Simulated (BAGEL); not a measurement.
**quartet Si3H7: levels of theory compared**

Aim: a comparison of 3 runs (ROHF/6-31G*, UHF/6-31G*, ROHF/cc-pVDZ) of quartet Si3H7. 

The calculation is run with BAGEL 1.2.2.

## Step 1: The system as given

The species is Si3H7 (10 atoms), meant as a quartet with charge 0. As SMILES of the parent species, `[SiH3][SiH][SiH3]`. The coordinates come from a PBE0-D4/def2-TZVP relaxation. That shape belongs to the parent species and isn't relaxed for this state.

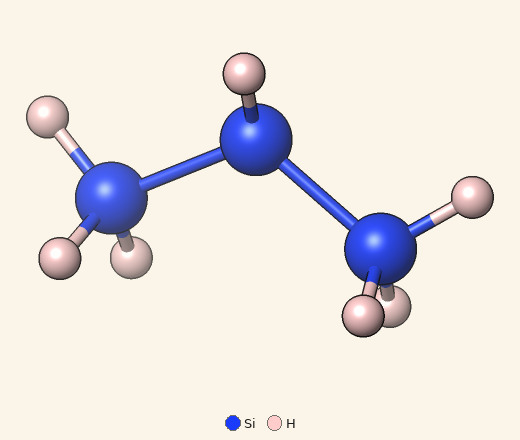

Viewed from a chosen angle; silicon blue, hydrogen pink.

## Step 2: The energy at ROHF/6-31G(d) (density fitting with qzvpp-jkfit, spherical functions) (run 1)

Contents of input.json:

```json
{ "bagel": [

{
  "title": "molecule",
  "basis": "6-31gs.json",
  "df_basis": "qzvpp-jkfit",
  "angstrom": true,
  "geometry": [
    { "atom": "Si", "xyz": [      -1.326900,       0.854900,      -1.209200 ] },
    { "atom": "Si", "xyz": [       0.719400,      -0.131600,      -0.719600 ] },
    { "atom": "Si", "xyz": [       1.000400,      -1.003300,       1.416100 ] },
    { "atom": "H", "xyz": [      -2.411900,      -0.065200,      -0.777100 ] },
    { "atom": "H", "xyz": [      -1.443700,       1.089800,      -2.673000 ] },
    { "atom": "H", "xyz": [      -1.505500,       2.157900,      -0.508900 ] },
    { "atom": "H", "xyz": [       1.885800,       0.672200,      -1.184600 ] },
    { "atom": "H", "xyz": [      -0.178100,      -1.849500,       1.741300 ] },
    { "atom": "H", "xyz": [       1.115000,       0.064100,       2.449300 ] },
    { "atom": "H", "xyz": [       2.228500,      -1.840300,       1.468800 ] }
  ]
},

{
  "title": "rohf",
  "nopen": 3
},

{
  "title": "print",
  "file": "orbitals.molden",
  "orbitals": true
}

]}
```

The basis set 6-31G* is read from a file made from the Basis Set Exchange's data (not shown).

The run is started by

```console
$ BAGEL_NUM_THREADS=1 BAGEL input.json > input.out
```

The log of the run:

```text
* using 1 threads per process

  ===============================================================
  ===============================================================

  *** Geometry ***

  { "atom" : "Si", "xyz" : [     -2.507478,      1.615527,     -2.285057 ] },
  { "atom" : "Si", "xyz" : [      1.359469,     -0.248688,     -1.359847 ] },
  { "atom" : "Si", "xyz" : [      1.890482,     -1.895962,      2.676041 ] },
  { "atom" : "H", "xyz" : [     -4.557830,     -0.123210,     -1.468506 ] },
  { "atom" : "H", "xyz" : [     -2.728198,      2.059424,     -5.051238 ] },
  { "atom" : "H", "xyz" : [     -2.844983,      4.077840,     -0.961682 ] },
  { "atom" : "H", "xyz" : [      3.563646,      1.270274,     -2.238570 ] },
  { "atom" : "H", "xyz" : [     -0.336560,     -3.495048,      3.290580 ] },
  { "atom" : "H", "xyz" : [      2.107045,      0.121131,      4.628506 ] },
  { "atom" : "H", "xyz" : [      4.211255,     -3.477663,      2.775630 ] },

  Number of auxiliary basis functions:      510

  Since a DF basis is specified, we compute 2- and 3-index integrals:
    o Being stored without compression. Storage requirement is 0.019 GB

  Number of basis functions:       68
  Number of electrons      :       49

    * METHOD: MOLECULE                             0.22

  *** Open-shell HF ***

  === Nuclear Repulsion ===
   181.6728796347

      * DIIS with orbital gradients will be used.

  === ROHF iteration (6-31gs.json) ===
      0       -870.44461731          0.01658956           0.12
      1       -870.51285752          0.00661558           0.11
      2       -870.52298502          0.00211980           0.11
      3       -870.52599584          0.00121648           0.11
      4       -870.52749389          0.00055906           0.11
      5       -870.52861513          0.00026081           0.12
      6       -870.52911003          0.00014852           0.12
      7       -870.52927290          0.00007454           0.12
      8       -870.52932154          0.00002772           0.11
      9       -870.52932907          0.00001097           0.12
     10       -870.52933328          0.00000459           0.12
     11       -870.52933340          0.00000193           0.12
     12       -870.52933293          0.00000084           0.12
     13       -870.52933283          0.00000032           0.11
     14       -870.52933283          0.00000018           0.11
     15       -870.52933284          0.00000012           0.11
     16       -870.52933284          0.00000010           0.11
     17       -870.52933283          0.00000008           0.10
     18       -870.52933283          0.00000007           0.11
     19       -870.52933283          0.00000006           0.11
     20       -870.52933283          0.00000004           0.11
     21       -870.52933282          0.00000002           0.12
     22       -870.52933282          0.00000001           0.11
     23       -870.52933282          0.00000001           0.12
    * SCF iteration converged.

    * S^2 (ROHF) is 3.7500

    * Permanent dipole moment:
           (    0.010970,    -0.028028,    -0.029495) a.u.

    * METHOD: ROHF                                 2.85

    * METHOD: PRINT                                0.01

  ===============================================================
```

Run time: 3.3 s. Hardware: 1 thread of Arm Neoverse V2, shared host; peak memory 0.11 GiB.

## Step 3: The energy at UHF/6-31G(d) (density fitting with qzvpp-jkfit, spherical functions) (run 2)

Contents of job.json:

```json
{ "bagel" : [

{
  "title" : "molecule",
  "basis" : "6-31gs.json",
  "df_basis" : "qzvpp-jkfit",
  "angstrom" : true,
  "geometry" : [
    { "atom" : "Si", "xyz" : [      -1.326900,       0.854900,      -1.209200 ] },
    { "atom" : "Si", "xyz" : [       0.719400,      -0.131600,      -0.719600 ] },
    { "atom" : "Si", "xyz" : [       1.000400,      -1.003300,       1.416100 ] },
    { "atom" : "H", "xyz" : [      -2.411900,      -0.065200,      -0.777100 ] },
    { "atom" : "H", "xyz" : [      -1.443700,       1.089800,      -2.673000 ] },
    { "atom" : "H", "xyz" : [      -1.505500,       2.157900,      -0.508900 ] },
    { "atom" : "H", "xyz" : [       1.885800,       0.672200,      -1.184600 ] },
    { "atom" : "H", "xyz" : [      -0.178100,      -1.849500,       1.741300 ] },
    { "atom" : "H", "xyz" : [       1.115000,       0.064100,       2.449300 ] },
    { "atom" : "H", "xyz" : [       2.228500,      -1.840300,       1.468800 ] }
  ]
},

{ "title" : "uhf", "nopen" : 3 },

{ "title" : "print", "file" : "orbitals.molden", "orbitals" : true }

]}
```

The basis set 6-31G* is read from a file made from the Basis Set Exchange's data (not shown).

The run is started by

```console
$ BAGEL_NUM_THREADS=1 BAGEL job.json > job.out
```

The log of the run:

```text
* using 1 threads per process

  ===============================================================
  ===============================================================

  *** Geometry ***

  { "atom" : "Si", "xyz" : [     -2.507478,      1.615527,     -2.285057 ] },
  { "atom" : "Si", "xyz" : [      1.359469,     -0.248688,     -1.359847 ] },
  { "atom" : "Si", "xyz" : [      1.890482,     -1.895962,      2.676041 ] },
  { "atom" : "H", "xyz" : [     -4.557830,     -0.123210,     -1.468506 ] },
  { "atom" : "H", "xyz" : [     -2.728198,      2.059424,     -5.051238 ] },
  { "atom" : "H", "xyz" : [     -2.844983,      4.077840,     -0.961682 ] },
  { "atom" : "H", "xyz" : [      3.563646,      1.270274,     -2.238570 ] },
  { "atom" : "H", "xyz" : [     -0.336560,     -3.495048,      3.290580 ] },
  { "atom" : "H", "xyz" : [      2.107045,      0.121131,      4.628506 ] },
  { "atom" : "H", "xyz" : [      4.211255,     -3.477663,      2.775630 ] },

  Number of auxiliary basis functions:      510

  Since a DF basis is specified, we compute 2- and 3-index integrals:
    o Being stored without compression. Storage requirement is 0.019 GB

  Number of basis functions:       68
  Number of electrons      :       49

    * METHOD: MOLECULE                             0.22

  *** Open-shell HF ***

  === Nuclear Repulsion ===
   181.6728796347

      * DIIS with orbital gradients will be used.

  === UHF iteration (6-31gs.json) ===
      0       -870.44461731          0.01658956           0.11
      1       -870.51722010          0.00648311           0.10
      2       -870.52771954          0.00200952           0.10
      3       -870.53071165          0.00111208           0.11
      4       -870.53198676          0.00048421           0.11
      5       -870.53288619          0.00022000           0.11
      6       -870.53323068          0.00012637           0.11
      7       -870.53336710          0.00006229           0.11
      8       -870.53338851          0.00002280           0.11
      9       -870.53339067          0.00000997           0.11
     10       -870.53339111          0.00000412           0.11
     11       -870.53339120          0.00000166           0.11
     12       -870.53339122          0.00000070           0.11
     13       -870.53339122          0.00000038           0.11
     14       -870.53339122          0.00000020           0.11
     15       -870.53339122          0.00000016           0.11
     16       -870.53339122          0.00000014           0.11
     17       -870.53339122          0.00000013           0.11
     18       -870.53339122          0.00000012           0.11
     19       -870.53339122          0.00000009           0.11
     20       -870.53339122          0.00000004           0.11
     21       -870.53339122          0.00000002           0.12
     22       -870.53339122          0.00000002           0.11
     23       -870.53339122          0.00000001           0.11
    * SCF iteration converged.

    * S^2 (UHF) is 3.7651

    * Permanent dipole moment:
           (   -0.009841,    -0.028619,    -0.011253) a.u.

    * METHOD: UHF                                  2.80

    * METHOD: PRINT                                0.01

  ===============================================================
```

It took 3.3 s on 1 thread of Arm Neoverse V2, shared host; peak memory 0.11 GiB.

## Step 4: A single-point energy at ROHF/cc-pVDZ (density fitting with qzvpp-jkfit) (run 3)

Contents of calc.json:

```json
{ "bagel" : [

{
  "title" : "molecule",
  "basis" : "cc-pvdz.json",
  "df_basis" : "qzvpp-jkfit",
  "angstrom" : "true",
  "geometry" : [
    { "atom" : "Si", "xyz" : [   -1.326900,    0.854900,   -1.209200 ] },
    { "atom" : "Si", "xyz" : [    0.719400,   -0.131600,   -0.719600 ] },
    { "atom" : "Si", "xyz" : [    1.000400,   -1.003300,    1.416100 ] },
    { "atom" : "H", "xyz" : [   -2.411900,   -0.065200,   -0.777100 ] },
    { "atom" : "H", "xyz" : [   -1.443700,    1.089800,   -2.673000 ] },
    { "atom" : "H", "xyz" : [   -1.505500,    2.157900,   -0.508900 ] },
    { "atom" : "H", "xyz" : [    1.885800,    0.672200,   -1.184600 ] },
    { "atom" : "H", "xyz" : [   -0.178100,   -1.849500,    1.741300 ] },
    { "atom" : "H", "xyz" : [    1.115000,    0.064100,    2.449300 ] },
    { "atom" : "H", "xyz" : [    2.228500,   -1.840300,    1.468800 ] }
  ]
},
{ "title" : "rohf", "nopen" : 3 },
{ "title" : "print", "file" : "orbitals.molden", "orbitals" : "true" }

]}
```

The basis set cc-pVDZ is read from a file made from the Basis Set Exchange's data (not shown).

The run is started by

```console
$ BAGEL_NUM_THREADS=1 BAGEL calc.json > calc.out
```

The log of the run:

```text
* using 1 threads per process

  ===============================================================
  ===============================================================

  *** Geometry ***

  { "atom" : "Si", "xyz" : [     -2.507478,      1.615527,     -2.285057 ] },
  { "atom" : "Si", "xyz" : [      1.359469,     -0.248688,     -1.359847 ] },
  { "atom" : "Si", "xyz" : [      1.890482,     -1.895962,      2.676041 ] },
  { "atom" : "H", "xyz" : [     -4.557830,     -0.123210,     -1.468506 ] },
  { "atom" : "H", "xyz" : [     -2.728198,      2.059424,     -5.051238 ] },
  { "atom" : "H", "xyz" : [     -2.844983,      4.077840,     -0.961682 ] },
  { "atom" : "H", "xyz" : [      3.563646,      1.270274,     -2.238570 ] },
  { "atom" : "H", "xyz" : [     -0.336560,     -3.495048,      3.290580 ] },
  { "atom" : "H", "xyz" : [      2.107045,      0.121131,      4.628506 ] },
  { "atom" : "H", "xyz" : [      4.211255,     -3.477663,      2.775630 ] },

  Number of auxiliary basis functions:      510

  Since a DF basis is specified, we compute 2- and 3-index integrals:
    o Being stored without compression. Storage requirement is 0.032 GB

  Number of basis functions:       89
  Number of electrons      :       49

    * METHOD: MOLECULE                             0.23

  *** Open-shell HF ***

  === Nuclear Repulsion ===
   181.6728796347

      * DIIS with orbital gradients will be used.

  === ROHF iteration (cc-pvdz.json) ===
      0       -870.49224374          0.01498881           0.16
      1       -870.57069445          0.00519578           0.16
      2       -870.58319028          0.00241843           0.16
      3       -870.58745200          0.00107577           0.16
      4       -870.58919476          0.00061871           0.15
      5       -870.59048773          0.00027933           0.15
      6       -870.59104132          0.00017087           0.16
      7       -870.59126039          0.00008834           0.15
      8       -870.59133132          0.00003510           0.15
      9       -870.59134765          0.00001287           0.15
     10       -870.59135394          0.00000547           0.15
     11       -870.59135501          0.00000248           0.16
     12       -870.59135462          0.00000121           0.16
     13       -870.59135447          0.00000042           0.16
     14       -870.59135444          0.00000021           0.15
     15       -870.59135445          0.00000014           0.15
     16       -870.59135445          0.00000010           0.16
     17       -870.59135445          0.00000008           0.16
     18       -870.59135444          0.00000007           0.16
     19       -870.59135444          0.00000006           0.16
     20       -870.59135444          0.00000005           0.16
     21       -870.59135444          0.00000003           0.16
     22       -870.59135443          0.00000002           0.16
     23       -870.59135443          0.00000001           0.16
     24       -870.59135444          0.00000001           0.16
    * SCF iteration converged.

    * S^2 (ROHF) is 3.7500

    * Permanent dipole moment:
           (   -0.016055,    -0.017856,     0.001765) a.u.

    * METHOD: ROHF                                 4.04

    * METHOD: PRINT                                0.01

  ===============================================================
```

Run time: 4.5 s. Hardware: 1 thread of Arm Neoverse V2, shared host; peak memory 0.13 GiB.

## Step 5: All runs side by side

```
run                                                                level  energy (Eh)  dipole moment (D)   ⟨S²⟩  wall time
  1  ROHF/6-31G* (density fitting with qzvpp-jkfit, spherical functions)  -870.529333               0.11  3.750      3.3 s
  2   UHF/6-31G* (density fitting with qzvpp-jkfit, spherical functions)  -870.533391               0.08  3.765      3.3 s
  3                      ROHF/cc-pVDZ (density fitting with qzvpp-jkfit)  -870.591354               0.06  3.750      4.5 s
```

## Step 6: Summary of results

```
            quantity          value
 run 3: total energy  -870.59135 Eh
run 3: dipole moment         0.06 D
         run 3: ⟨S²⟩          3.750
```

The dipole moment (its size) runs from 0.06 D (ROHF/cc-pVDZ) to 0.11 D (ROHF/6-31G*). All runs together took 11 s, the longest 4.5 s.
